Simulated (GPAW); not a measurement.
# Near-edge structure at the V K edge of VCrB2 (Amm2)

Aim: the near-edge shape at the V K edge of VCrB2 (Amm2), and what the core hole does to it.

Main program and level: GPAW 26.7.0; X-ray absorption from dipole matrix elements to empty bands, plane-wave PAW LDA.

## Step 1: The structure

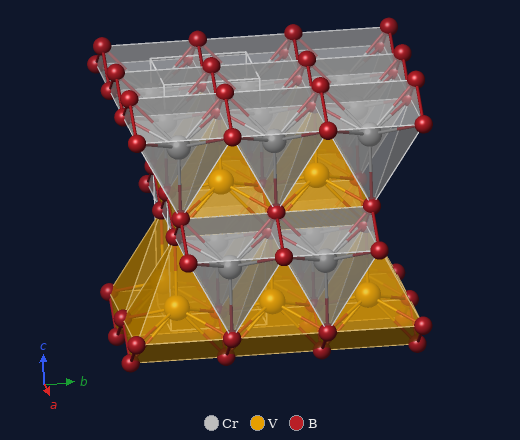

The starting structure, seen slightly off an axis (chromium light grey, vanadium orange, boron red). 2×2×1 cells are drawn. This picture shows the conventional cell, with its axes. Some periodic images of atoms are drawn too.

Structure file:

```cif
data_structure
_symmetry_space_group_name_H-M 'P 1'
_symmetry_Int_Tables_number 1
_cell_length_a 2.9281
_cell_length_b 4.2193
_cell_length_c 4.2193
_cell_angle_alpha 41.257
_cell_angle_beta 90.000
_cell_angle_gamma 90.000
_cell_volume 34.37
loop_
_atom_site_label
_atom_site_type_symbol
_atom_site_fract_x
_atom_site_fract_y
_atom_site_fract_z
_atom_site_occupancy
Cr1 Cr 0.00000 0.85370 0.85370 1
V2 V 0.50000 0.14781 0.14781 1
B3 B 0.50000 0.43574 0.43574 1
B4 B 0.00000 0.56275 0.56275 1
```

## Step 2: Ground state of the crystal

A plain self-consistent run shows whether there is a gap and which moments survive; both decide the set-up of the core-hole run.

scf.py reads:

```python
import numpy as np
from ase import Atoms
from ase.parallel import parprint, paropen
from gpaw import GPAW, PW, FermiDirac, Mixer, MixerDif, setup_paths
from gpaw.test import gen
setup_paths.insert(0, '.')
gen('V', name='nch1s', xcname='LDA', corehole=(1, 0, 0), write_xml=True)
from gpaw.mpi import world
world.barrier()

atoms = Atoms('CrVB2',
    cell=[[2.92808635, 0, 0],
     [0, 1.48648901, 3.94872825],
     [0, -1.48648901, 3.94872825]],
    scaled_positions=[[0, 0.85369861, 0.85369861],
     [0.5, 0.14780942, 0.14780942],
     [0.5, 0.43574125, 0.43574125],
     [0, 0.56275173, 0.56275173]],
    magmoms=[3.0, 2.0, 0.0, 0.0],
    pbc=True)
atoms.calc = calc = GPAW(legacy_gpaw=True, mode=PW(430, force_complex_dtype=True), xc='LDA', setups={1: 'nch1s'},
    kpts={'size': (8, 9, 9), 'gamma': True}, occupations=FermiDirac(0.05),
    charge=0, mixer=MixerDif(0.05, 8, 50), maxiter=150,
    convergence={'density': 0.0001, 'eigenstates': 1e-6}, txt='scf.txt')
energy = atoms.get_potential_energy() + calc.get_reference_energy()
ef = calc.get_fermi_level()
out = dict(energy=energy, fermi=ef, forces=atoms.get_forces().tolist(), magmoms=atoms.get_magnetic_moments().tolist())
parprint(f'all-electron energy {energy:.4f} eV, Fermi level {ef:.4f} eV')
ev = np.array([[calc.get_eigenvalues(k, s) for k in range(len(calc.get_ibz_k_points()))] for s in range(calc.get_number_of_spins())])
out['homo'], out['lumo'], out['counts'] = ev[ev < ef].max(), ev[ev > ef].min(), sorted(set((ev < ef).sum((0, 2)).tolist()))
out['filled'] = (ev[:, 0] < ef).sum(1).tolist()
import json
with paropen('out.json', 'w') as f:
    json.dump(out, f)
```

On the command line:

```console
$ OMP_NUM_THREADS=1 mpirun -n 4 gpaw python scf.py
```

Numbers of over 12 decimals in the logs are rounded to 6 here.

What it wrote:

```text
Input parameters:
  convergence: {density: 0.0001,
                eigenstates: 1e-06}
  kpts: {gamma: True,
         size: (8, 9, 9)}
  maxiter: 150
  mixer: {backend: pulay,
          beta: 0.05,
          method: difference,
          nmaxold: 8,
          weight: 50}
  mode: {ecut: 430.0,
         force_complex_dtype: True,
         name: pw}
  occupations: {fixmagmom: False,
                name: fermi-dirac,
                width: 0.05}
  setups: {1: nch1s}

Initialize ...

[... PAW data sets ...]

Reference energy: -55619.513764  # eV

Spin-polarized calculation.
Initial magnetic moment: 5.000000

[... convergence settings ...]
Symmetries present (total): 4
  [... symmetry matrices ...]

648 k-points: 8 x 9 x 9 Monkhorst-Pack grid + [1/16,0.000000,0.000000]
125 k-points in the irreducible part of the Brillouin zone
       k-points in crystal coordinates                weights
   0:     0.00000000    0.00000000    0.00000000          1/648
   1:     0.00000000    0.11111111   -0.11111111          2/648
   2:     0.00000000    0.11111111    0.00000000          4/648
   3:     0.00000000    0.11111111    0.11111111          2/648
   4:     0.00000000    0.22222222   -0.22222222          2/648
   5:     0.00000000    0.22222222   -0.11111111          4/648
   6:     0.00000000    0.22222222    0.00000000          4/648
   7:     0.00000000    0.22222222    0.11111111          4/648
   8:     0.00000000    0.22222222    0.22222222          2/648
   9:     0.00000000    0.33333333   -0.33333333          2/648
          ...
 124:     0.50000000    0.44444444    0.44444444          2/648

Wave functions: Plane wave expansion
  Cutoff energy: 430.000 eV
  Number of coefficients (min, max): 671, 710
  Pulay-stress correction: 0.000000 eV/Ang^3 (de/decut=0.000000)
  Using FFTW library
  Wavefunction extrapolation:
    Improved wavefunction reuse through dual PAW basis

Occupation numbers: Fermi-Dirac:
  width: 0.0500  # eV

Eigensolver
   Davidson(niter=2)

Densities:
  Coarse grid: 15*21*21 grid
  Fine grid: 30*42*42 grid
  Total Charge: 0.000000

Density mixing:
  Method: difference
  Backend: pulay
  Linear mixing parameter: 0.05
  old densities: 8
  Width of damping distribution: 1.1
  Damping of long wavelength oscillations: 50

[... Hamiltonian set-up ...]
Number of atoms: 4
Number of atomic orbitals: 30
Number of bands in calculation: 22
Number of valence electrons: 25
Bands to converge: occupied

... initialized

Initializing position-dependent things.

Density initialized from atomic densities
Creating initial wave functions:
  22 bands from LCAO basis set

       Cr

       B

          B

          V

Atomic positions and initial magnetic moments

Positions:
   0 Cr     0.000000   -0.000000    6.742048    ( 0.0000,  0.0000,  3.0000)
   1 V      1.464043    0.000000    1.167318    ( 0.0000,  0.0000,  2.0000)
   2 B      1.464043   -0.000000    3.441248    ( 0.0000,  0.0000,  0.0000)
   3 B      0.000000    0.000000    4.444307    ( 0.0000,  0.0000,  0.0000)

Unit cell:
           periodic     x           y           z      points  spacing
  1. axis:    yes    2.928086    0.000000    0.000000    15     0.1952
  2. axis:    yes    0.000000    1.486489    3.948728    21     0.1325
  3. axis:    yes    0.000000   -1.486489    3.948728    21     0.1325

  Lengths:   2.928086   4.219254   4.219254
  Angles:   41.257446  90.000000  90.000000

Effective grid spacing dv^(1/3) = 0.1732

iter:   1   -38.722401                   +5.0009
iter:   2   -38.896281   -0.67  -1.13    +2.4545
iter:   3   -38.156180   -0.60  -1.20    +0.5565
iter:   4   -37.951852   -1.82  -1.52    +0.3132
iter:   5   -37.907022   -2.46  -1.60    +0.1378
iter:   6   -37.916779   -1.77  -1.71    +0.0283
iter:   7   -37.906686c  -2.26  -2.18    +0.0028
iter:   8   -37.903878   -2.55  -2.28    -0.0091
iter:   9   -37.899032c  -2.62  -2.42    -0.0067
iter:  10   -37.899382c  -2.89  -2.78    -0.0027
iter:  11   -37.899612c  -3.08  -2.86    -0.0013
iter:  12   -37.899539c  -3.12  -2.86    -0.0003
iter:  13   -37.899868c  -3.30  -3.22    +0.0001
iter:  14   -37.899947c  -3.50  -3.21    +0.0001
[...]
iter:  19   -37.900111c  -4.59  -3.69    +0.0001
iter:  20   -37.900119c  -4.75  -3.88    +0.0001
iter:  21   -37.900121c  -4.93  -3.84    +0.0000
iter:  22   -37.900124c  -5.23  -4.19c   +0.0000
iter:  23   -37.900126c  -5.36  -4.45c   +0.0000
iter:  24   -37.900127c  -5.63  -4.62c   +0.0000
iter:  25   -37.900128c  -5.81  -4.75c   +0.0000
iter:  26   -37.900128c  -5.99  -4.87c   +0.0000
iter:  27   -37.900129c  -6.22c -5.01c   +0.0000

Converged after 27 iterations.

Dipole moment: (0.000000, 0.000000, 0.245093) |e|*Ang

Total magnetic moment: (0.000000, 0.000000, 0.000019)
Local magnetic moments:
   0 Cr ( 0.000000,  0.000000,  0.000044)
   1 V  ( 0.000000,  0.000000,  0.000004)
   2 B  ( 0.000000,  0.000000, -0.000001)
   3 B  ( 0.000000,  0.000000, -0.000001)

Energy contributions relative to reference atoms: (reference = -55619.513764)

Kinetic:         -1.956180
Potential:       -2.408508
External:        +0.000000
XC:             -33.773364
Entropy (-ST):   -0.019722
Local:           +0.247785
SIC:             +0.000000
--------------------------
Free energy:    -37.909990
Extrapolated:   -37.900129

Spin contamination: 0.000012 electrons
Showing only first 2 kpts
                      Up                     Down
 Kpt  Band  Eigenvalues  Occupancy  Eigenvalues  Occupancy
  0    10     10.26472    1.00000     10.26472    1.00000
  0    11     11.21261    0.99985     11.21262    0.99985
  0    12     11.55635    0.87524     11.55636    0.87522
  0    13     11.75158    0.12384     11.75160    0.12381

  1    10     10.38642    1.00000     10.38644    1.00000
  1    11     10.88046    1.00000     10.88047    1.00000
  1    12     10.92047    1.00000     10.92048    1.00000
  1    13     11.45547    0.98140     11.45547    0.98139

Fermi level: 11.65375

No gap
No difference between direct/indirect transitions

Forces in eV/Ang:
  0 Cr    0.00000    0.00000    0.05313
  1 V     0.00000    0.00000   -0.11691
  2 B     0.00000    0.00000    0.13338
  3 B     0.00000    0.00000   -0.07022
Scalar-relativistic atomic LDA calculation for V (Vanadium, Z=23)
Core hole in 1s state (1s occupation: 2.0)
600 radial gridpoints.
|------------------------------------------------|
|------------------------------------------------|
[... the atom generator's iteration count ...]

Energy contributions:
-------------------------
Kinetic:     +955.029371
XC:           -43.122236
Potential:  -1858.849044
-------------------------
Total:       -946.941909

state      eigenvalue         ekin         rmax
-----------------------------------------------
1s^2.0 :  -196.597232   257.919670        0.044
2s^2.0 :   -22.085145    45.302139        0.256
2p^6.0 :   -18.478769    44.150141        0.208
3s^2.0 :    -2.565793     9.552670        0.820
3p^6.0 :    -1.615533     8.189495        0.844
3d^3.0 :    -0.197746     4.508086        0.888
4s^2.0 :    -0.178072     0.959169        2.730
4p^0.0 :    -0.056085     0.492748        3.640
-----------------------------------------------
(units: Bohr and Hartree)

Generating PAW setup
Kinetic energy of the core from tauc = 876.584188
Cutoffs:
rc(s)=2.370
rc(p)=2.420
rc(d)=2.210
rc(vbar)=2.310
rc(comp)=2.240
rc(nct)=2.420

Kinetic energy of the core states: 871.344464
Charge: 0.0
Core electrons: 10.0
Valence electrons: 13.0
Pseudo-core charge: 0.000000
Shape function alpha=1.993
Pseudo-electron charge 4.828295
state    eigenvalue         norm
--------------------------------
3s(2) :    -2.565793     0.236428
4s(2) :    -0.178072     1.003464
3p(6) :    -1.615533     0.171625
4p(0) :    -0.056085     0.989693
3d(3) :    -0.197746     0.439587
*d    :     0.802254
--------------------------------

Diagonalizing with gridspacing h=0.050

state   all-electron     PAW
-------------------------------
3s:      -2.565793    -2.566150
3p:      -1.615533    -1.616425
3d:      -0.197746    -0.198316
*f:                    0.067119
-------------------------------
all-electron energy -55657.4139 eV, Fermi level 11.6538 eV
```

Wall time 39 s (4 MPI ranks of Intel Xeon Platinum 8488C (Sapphire Rapids), shared host); peak memory 0.25 GiB; 2.6 min of CPU time.

The mesh shows no gap, so the system is treated as a metal and the core electron is put at the Fermi level (neutral cell).

## Step 3: Spectrum without a core hole, V atom 2

Without a hole the spectrum is the empty density of states of the right symmetry on the absorber, weighted by matrix elements. It needs only the small cell and serves as the baseline. The data set with a hole of occupation 0 only carries the core orbital.

The absorber has 4 B at 2.19 Å, 2 B at 2.24 Å and 1 B at 2.27 Å (7-fold, site symmetry mm2).

xas.py reads:

```python
import numpy as np
from ase import Atoms
from ase.parallel import parprint, paropen
from gpaw import GPAW, PW, FermiDirac, Mixer, MixerDif, setup_paths
from gpaw.test import gen
setup_paths.insert(0, '.')
gen('V', name='nch1s', xcname='LDA', corehole=(1, 0, 0), write_xml=True)
from gpaw.mpi import world
world.barrier()

atoms = Atoms('CrVB2',
    cell=[[2.92808635, 0, 0],
     [0, 1.48648901, 3.94872825],
     [0, -1.48648901, 3.94872825]],
    scaled_positions=[[0, 0.85369861, 0.85369861],
     [0.5, 0.14780942, 0.14780942],
     [0.5, 0.43574125, 0.43574125],
     [0, 0.56275173, 0.56275173]],
    magmoms=[3.0, 2.0, 0.0, 0.0],
    pbc=True)
atoms.calc = calc = GPAW(legacy_gpaw=True, mode=PW(430, force_complex_dtype=True), xc='LDA', setups={1: 'nch1s'},
    kpts={'size': (12, 12, 12), 'gamma': True}, occupations=FermiDirac(0.1),
    charge=0, mixer=MixerDif(0.05, 8, 50), maxiter=150,
    convergence={'density': 0.0001, 'eigenstates': 1e-6}, txt='scf.txt')
energy = atoms.get_potential_energy() + calc.get_reference_energy()
ef = calc.get_fermi_level()
out = dict(energy=energy, fermi=ef, forces=atoms.get_forces().tolist(), magmoms=atoms.get_magnetic_moments().tolist())
parprint(f'all-electron energy {energy:.4f} eV, Fermi level {ef:.4f} eV')
ev = np.array([[calc.get_eigenvalues(k, s) for k in range(len(calc.get_ibz_k_points()))] for s in range(calc.get_number_of_spins())])
out['homo'], out['lumo'], out['counts'] = ev[ev < ef].max(), ev[ev > ef].min(), sorted(set((ev < ef).sum((0, 2)).tolist()))
out['filled'] = (ev[:, 0] < ef).sum(1).tolist()

from ase.units import Ha
from gpaw.xas import dipole_matrix_elements
nb = int(calc.get_number_of_electrons() / 2) + 34
top = nb
nscf = calc.fixed_density(kpts={'size': (6, 7, 7), 'gamma': True},
    convergence={'eigenstates': 1.0}, txt='nscf.txt')
nscf.diagonalize_full_hamiltonian(nbands=nb)
cell = atoms.cell.array
ops = [cell.T @ U.T @ np.linalg.inv(cell.T) for U in nscf.wfs.kd.symmetry.op_scc]
E = np.arange(-25, 34, 0.1)
fwhm = np.interp(E, [4, 25], [1.01, 3.5])
Y, X, zero, highest = 0, 0, 1e9, 1e9
for spin in range(nscf.get_number_of_spins()):
    wfs = nscf.wfs
    mine = wfs.bd.get_slice()  # this rank's bands
    A = dipole_matrix_elements(wfs.setups[1])
    eps = np.zeros((wfs.kd.nibzkpts, nb))
    d = np.zeros((3, A.shape[1], wfs.kd.nibzkpts, nb), complex)
    for kpt in wfs.kpt_u:
        if kpt.s == spin and 1 in kpt.P_ani:
            eps[kpt.k, mine] = kpt.eps_n * Ha
            d[:, :, kpt.k, mine] = (kpt.weight * wfs.nspins / 2) ** 0.5 * np.inner(A, kpt.P_ani[1])
    world.sum(eps)
    world.sum(d)
    T = np.einsum('amkn,bmkn->abkn', d, d.conj()).real
    T = sum(np.einsum('ai,ijkn,bj->abkn', R, T, R) for R in ops) / len(ops)
    empty = eps > ef
    zero, highest = min(zero, eps[empty].min()), min(highest, eps[:, top - 1].min())
    lines = [(eps, T, empty)] if spin == 0 else lines + [(eps, T, empty)]
for eps, T, empty in lines:
    f = np.einsum('aakn->akn', T).reshape(3, -1)
    x = eps.ravel() - zero
    w = np.interp(x, E, fwhm) / 2.35482
    g = np.exp(-0.5 * ((E[:, None] - x) / w) ** 2) / (w * (2 * np.pi) ** 0.5)
    Y = Y + (f * empty.ravel()) @ g.T
    X = X + (f * ~empty.ravel()) @ g.T
out.update(E=E.round(2).tolist(), xas=Y.tolist(), xes=X.tolist(), zero=zero, valid=highest - zero, nk=len(eps), nb=nb)
for i in range(0, len(E), 10):
    parprint(f'{E[i]:7.2f}', *(f'{v:10.3e}' for v in Y[:, i]))
import json
with paropen('out.json', 'w') as f:
    json.dump(out, f)
```

On the command line:

```console
$ OMP_NUM_THREADS=1 mpirun -n 4 gpaw python xas.py
```

What it wrote:

```text
Input parameters:
  convergence: {density: 0.0001,
                eigenstates: 1e-06}
  kpts: {gamma: True,
         size: (12, 12, 12)}
  maxiter: 150
  mixer: {backend: pulay,
          beta: 0.05,
          method: difference,
          nmaxold: 8,
          weight: 50}
  mode: {ecut: 430.0,
         force_complex_dtype: True,
         name: pw}
  occupations: {fixmagmom: False,
                name: fermi-dirac,
[...]
3s:      -2.565793    -2.566150
3p:      -1.615533    -1.616425
3d:      -0.197746    -0.198316
*f:                    0.067119
-------------------------------
all-electron energy -55657.4170 eV, Fermi level 11.6460 eV
 -25.00 1.115e-254 3.765e-254 9.441e-255
 -24.00 6.513e-245 2.164e-244 5.616e-245
 -23.00 2.429e-235 7.929e-235 2.137e-235
 -22.00 5.786e-226 1.853e-225 5.204e-226
[...]
32.00  1.139e-06  1.110e-06  8.096e-07
  33.00  1.150e-06  1.080e-06  8.170e-07
[key lines of the parts left out:]
Converged after 30 iterations.
Dipole moment: (0.000000, 0.000000, 0.245362) |e|*Ang
Free energy:    -37.939473
Fermi level: 11.64596
```

Run time: 2.1 min. Hardware: 4 MPI ranks; peak memory 0.36 GiB; 8.2 min of CPU time.

The V K spectrum, V atom 2, no core hole (energy from the lowest empty level; intensity scaled to a mean of 1 over the first 20 eV; polarised curves are means over the symmetry-equivalent atoms):

```csv
E (eV),isotropic,ε ∥ x,ε ∥ y,ε ∥ z
-2.0,0.00,0.00,0.00,0.00
-0.5,0.03,0.05,0.02,0.02
1.0,0.33,0.39,0.34,0.28
2.5,0.38,0.36,0.43,0.36
4.0,0.48,0.51,0.44,0.48
5.5,0.43,0.38,0.56,0.35
7.0,0.28,0.40,0.33,0.11
8.5,0.62,0.59,0.84,0.43
10.0,0.91,0.83,0.89,1.01
11.5,1.24,1.30,0.95,1.48
13.0,1.12,1.27,1.04,1.06
14.5,1.35,1.50,1.40,1.14
16.0,1.63,1.56,1.59,1.75
17.5,2.03,1.69,1.90,2.51
19.0,2.19,2.15,1.95,2.47
20.5,2.18,2.45,2.07,2.03
22.0,1.55,1.47,1.63,1.55
23.5,1.04,0.78,1.20,1.15
25.0,0.97,0.76,1.11,1.05
26.5,1.13,1.01,1.26,1.12
28.0,1.32,1.20,1.48,1.27
29.5,1.38,1.29,1.59,1.27
31.0,1.40,1.47,1.58,1.16
```

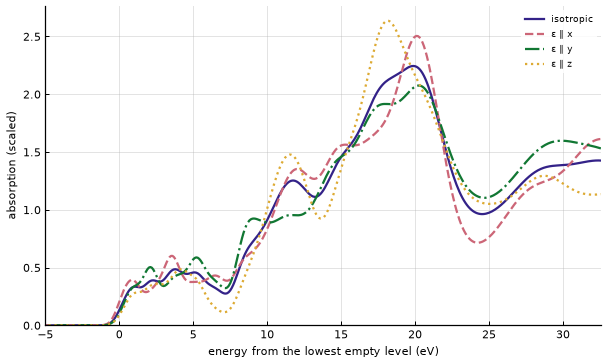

The V K edge, V atom 2, no core hole: main maxima at 3.8, 11.7 and 19.9 eV.

Main maxima below 30 eV (height): 3.8 eV (0.49), 11.7 eV (1.25) and 19.9 eV (2.24). A K edge sees empty p states. The weak features of the first eV are p character mixed into the empty d bands; the main 4p edge lies above them.

The same matrix elements for filled bands give the V K emission of V atom 2 (ground-state approximation; energy from the lowest empty level, largest value 1):

```csv
E (eV),emission
-24.0,0.00
-22.5,0.00
-21.0,0.00
-19.5,0.00
-18.0,0.00
-16.5,0.00
-15.0,0.00
-13.5,0.00
-12.0,0.11
-10.5,0.28
-9.0,0.16
-7.5,0.18
-6.0,0.29
-4.5,0.63
-3.0,0.98
-1.5,0.29
0.0,0.03
1.5,0.00
3.0,0.00
```

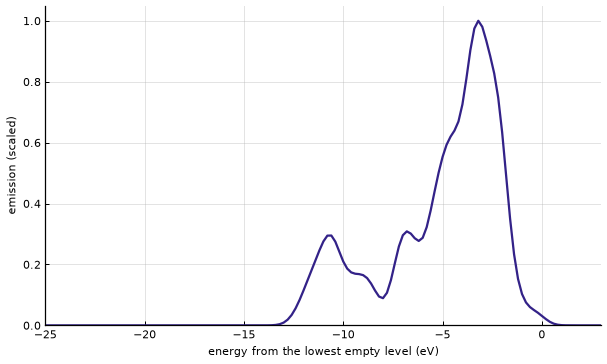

X-ray emission from the filled bands.

Emission maxima: -10.6 eV (0.29) and -3.2 eV (1.00).

## Step 4: Supercell without a hole, the energy reference

The photon energy needs a difference of total energies, so the cell and mesh of the coming hole run are first run without a hole.

Edit scf.py of step 2 so:

```diff
@@ -10,14 +10,26 @@
 
-atoms = Atoms('CrVB2',
-    cell=[[2.92808635, 0, 0],
-     [0, 1.48648901, 3.94872825],
-     [0, -1.48648901, 3.94872825]],
-    scaled_positions=[[0, 0.85369861, 0.85369861],
-     [0.5, 0.14780942, 0.14780942],
-     [0.5, 0.43574125, 0.43574125],
-     [0, 0.56275173, 0.56275173]],
-    magmoms=[3.0, 2.0, 0.0, 0.0],
+atoms = Atoms('Cr4V4B8',
+    cell=[[2.92808635, -1.48648901, 3.94872825],
+     [-2.92808635, 1.48648901, 3.94872825],
+     [0, -5.94595604, 0]],
+    scaled_positions=[[0.85369861, 0.85369861, 0],
+     [0.35369861, 0.35369861, 0.25],
+     [0.85369861, 0.85369861, 0.5],
+     [0.35369861, 0.35369861, 0.75],
+     [0.39780942, 0.89780942, 0.875],
+     [0.89780942, 0.39780942, 0.125],
+     [0.39780942, 0.89780942, 0.375],
+     [0.89780942, 0.39780942, 0.625],
+     [0.68574125, 0.18574125, 0.875],
+     [0.18574125, 0.68574125, 0.125],
+     [0.68574125, 0.18574125, 0.375],
+     [0.18574125, 0.68574125, 0.625],
+     [0.56275173, 0.56275173, 0],
+     [0.06275173, 0.06275173, 0.25],
+     [0.56275173, 0.56275173, 0.5],
+     [0.06275173, 0.06275173, 0.75]],
+    magmoms=[3.0, 3.0, 3.0, 3.0, 2.0, 2.0, 2.0, 2.0, 0.0, 0.0, 0.0, 0.0, 0.0, 0.0, 0.0, 0.0],
     pbc=True)
-atoms.calc = calc = GPAW(legacy_gpaw=True, mode=PW(430, force_complex_dtype=True), xc='LDA', setups={1: 'nch1s'},
-    kpts={'size': (8, 9, 9), 'gamma': True}, occupations=FermiDirac(0.05),
+atoms.calc = calc = GPAW(legacy_gpaw=True, mode=PW(430, force_complex_dtype=True), xc='LDA', setups={4: 'nch1s'},
+    kpts={'size': (4, 4, 4), 'gamma': True}, occupations=FermiDirac(0.1),
     charge=0, mixer=MixerDif(0.05, 8, 50), maxiter=150,
```

On the command line:

```console
$ OMP_NUM_THREADS=1 mpirun -n 4 gpaw python scf.py
```

What it wrote:

```text
Input parameters:
  convergence: {density: 0.0001,
                eigenstates: 1e-06}
  kpts: {gamma: True,
         size: (4, 4, 4)}
  maxiter: 150
  mixer: {backend: pulay,
          beta: 0.05,
          method: difference,
          nmaxold: 8,
          weight: 50}
  mode: {ecut: 430.0,
         force_complex_dtype: True,
         name: pw}
  occupations: {fixmagmom: False,
                name: fermi-dirac,
[...]
4s(2) :    -0.178072     1.003464
3p(6) :    -1.615533     0.171625
4p(0) :    -0.056085     0.989693
3d(3) :    -0.197746     0.439587
*d    :     0.802254
--------------------------------

Diagonalizing with gridspacing h=0.050

state   all-electron     PAW
-------------------------------
3s:      -2.565793    -2.566150
3p:      -1.615533    -1.616425
3d:      -0.197746    -0.198316
*f:                    0.067119
-------------------------------
all-electron energy -222629.6903 eV, Fermi level 11.6360 eV
[key lines of the parts left out:]
Converged after 37 iterations.
Dipole moment: (0.000000, 0.000000, 10.741200) |e|*Ang
Free energy:   -151.770033
Fermi level: 11.63600
```

The job ended after 3 min (4 MPI ranks; peak memory 0.47 GiB; 12 min of CPU time).

Reference energy: -222629.690 eV with the cores included.

[end of part 1 of 2]

[Banner, clock and machine lines of the logs are left out without a mark of their own.]

[Logs are printed without paths, hosts, clocks, repeated set-up lines and the standing remarks that a program may print on its own settings, such as how far it seeks lower states.]

[Hosts, paths, dates, database ids (printed as entryN), source tags and the programs' standing remarks are cut or masked in the printed files.]

[Lists of maxima count a maximum above −3 eV only where it reaches 4 % of the highest in the window and stands out from its surroundings by 2 % of it (1.5 % where it reaches 55 %); shoulders and weaker maxima are passed over, and of the rest the first, up to two pre-edge ones and the few strongest are named.]
